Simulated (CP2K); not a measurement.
# Cyclohexane: bond lengths and angles

Cyclohexane (C₆H₁₂), its geometry optimised with PBE in CP2K. Hydrogen atoms carry no label.

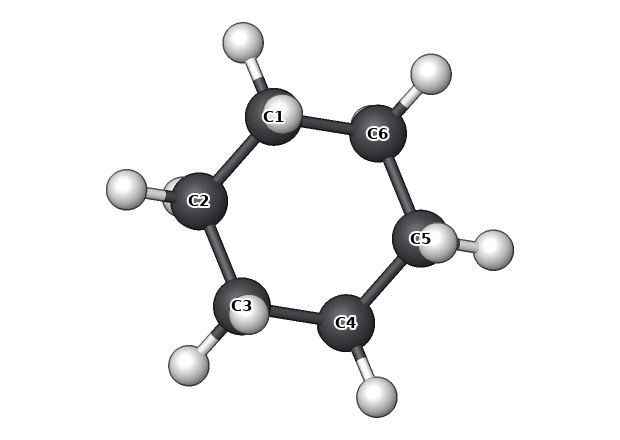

The atoms other than hydrogen don't lie in one plane. All six bonds without hydrogen measure 1.535 Å.

```
 bond  length (Å)
C1–C2       1.535
C1–C6       1.535
C2–C3       1.535
C3–C4       1.535
C4–C5       1.535
C5–C6       1.535
```

| angle | degrees |
| --- | --- |
| C2–C1–C6 | 111.8 |
| C1–C2–C3 | 111.7 |
| C2–C3–C4 | 111.7 |
| C3–C4–C5 | 111.8 |
| C4–C5–C6 | 111.7 |
| C1–C6–C5 | 111.7 |

Run time: 55 s on 2 threads of Arm Neoverse V2, shared host (CP2K, relaxation, PBE, C6H12, 18 atoms, basis TZV2P-MOLOPT).
